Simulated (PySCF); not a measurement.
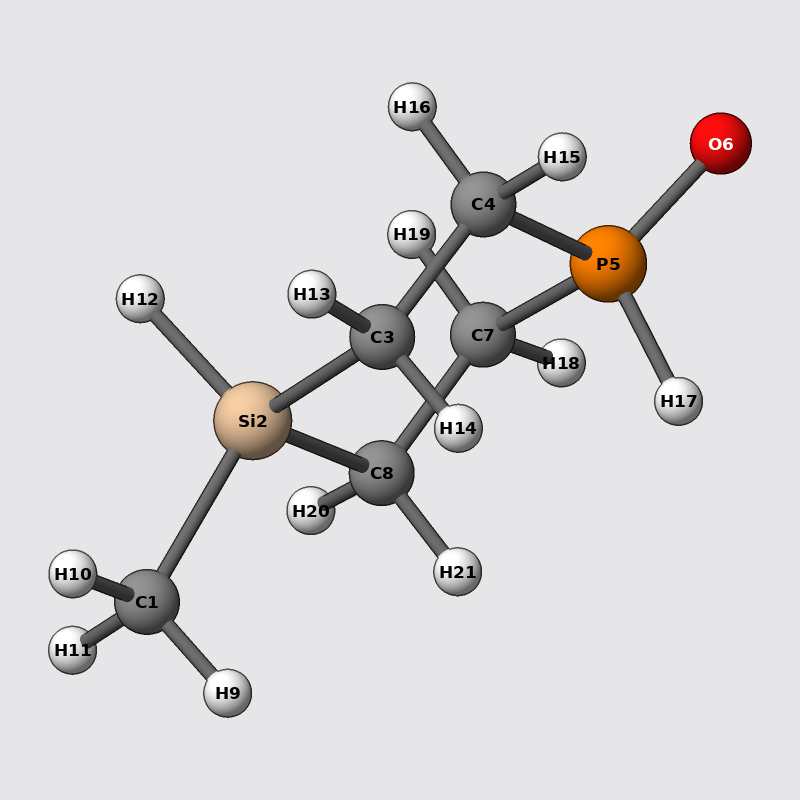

The questions are on isotropic NMR shieldings of the H atoms. The geometry was computed by an optimisation with GFN2-xTB. No frequency run is at hand to confirm it as a minimum. Properties computed with GIAO PBE0/pcSseg-1 NMR shielding, non-relativistic, gas phase (PySCF 2.14.0).

List the isotropic NMR shieldings of the H atoms.

| atom | σ (ppm) |
| --- | --- |
| H9 | 31.84 |
| H10 | 31.71 |
| H11 | 31.72 |
| H12 | 27.51 |
| H13 | 30.61 |
| H14 | 31.00 |
| H15 | 29.35 |
| H16 | 29.86 |
| H17 | 24.70 |
| H18 | 29.36 |
| H19 | 29.86 |
| H20 | 30.62 |
| H21 | 31.01 |

The geometry is semi-empirical. Around P, Si such bond lengths and angles can be off by a tenth of an ångström or more and by several degrees, and values that hang on the shape move with them.

The PBE0/pcSseg-1 NMR shielding run behind this (21 atoms in its input) took 39 s (wall time) on one thread of Arm Neoverse V1, with a peak memory of 0.94 GiB. The host was shared with other jobs.
